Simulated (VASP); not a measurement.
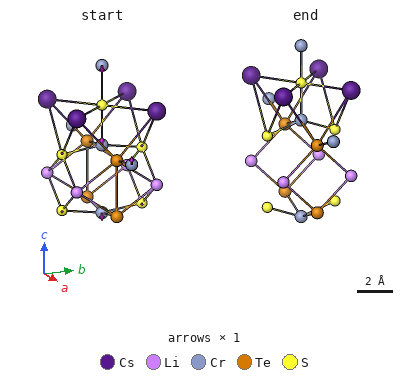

The structure of a crystal of CsLiCr2Te2S3 (a generated structure, set up in Pmmm) before (left) and after (right) a relaxation, at one scale. The purple arrows give the displacements (the part carried along by the change of the cell is left out), at their true length.

A ball-and-stick model of the atoms within 5.0 Å of the atom that moves most (axes of the cell of the calculation), seen slightly off an axis.

The run lets cell and atoms move.

Computed with Kohn-Sham DFT of a periodic cell, PBE, VASP PAW PBE potentials, recommended in VASP.

Input
```
  PREC = Normal
  ENCUT = 520
  EDIFF = 1E-4
  ISMEAR = 0
  SIGMA = 0.15
  LREAL = Auto
  LASPH = True
  NELM = 60
  ALGO = Fast
  ISIF = 3
  LWAVE = False
  LCHARG = False
  ISPIN = 2
  MAGMOM = 0 0 3 3 0 0 0 0 0
  LORBIT = 11
  LMAXMIX = 4
  GGA = PE
  IBRION = 2
  NSW = 24
  EDIFFG = -0.08
  KPAR = 2
```

Launched with:
```bash
cat potpaw_PBE.64/Cs_sv/POTCAR potpaw_PBE.64/Li_sv/POTCAR potpaw_PBE.64/Cr_pv/POTCAR potpaw_PBE.64/Te/POTCAR potpaw_PBE.64/S/POTCAR > POTCAR
mpirun -np 2 vasp_std > vasp.out
```

> What changed between the two?

The relaxation stopped without meeting its thresholds, so the last structure isn't shown to be converged. Over 23 geometry steps the energy falls by 219 meV per atom. The largest force component goes from 1.9 to 0.08 eV/Å. The pressure goes from 1.51 to 0.44 GPa. The largest moves relative to the cell, 0.54 Å, are those of Cr atoms. Largest moves by element: Cr 0.54 Å, S 0.20 Å, Te 0.07 Å. Cs and Li stay in place. The drawn cell changes as follows: a 4.900 → 5.327 Å (+8.7 %), b 5.000 → 4.232 Å (−15.4 %), c 8.900 → 10.330 Å (+16.1 %); the volume changes by +6.8 %. Some distances before and after: Te–Te 3.382 → 4.068 Å, Li–S 2.977 → 3.429 Å, Cr–Te 2.476 → 2.805 Å, Cs–S 3.690 → 4.015 Å. Among the angles between lasting bonds that change: S–Cr–S 163.8° → 140.8°, Cr–S–Cr 163.8° → 140.8°, Cr–Te–Cr 163.5° → 143.5°. The space group stays Pmmm (No. 47).

Cost: the PBE cell relaxation behind this (9 atoms in its input) lasted 17 min of wall time on 2 MPI ranks of AMD EPYC 7R43 (Zen 3). The host was shared, so the time is rough.
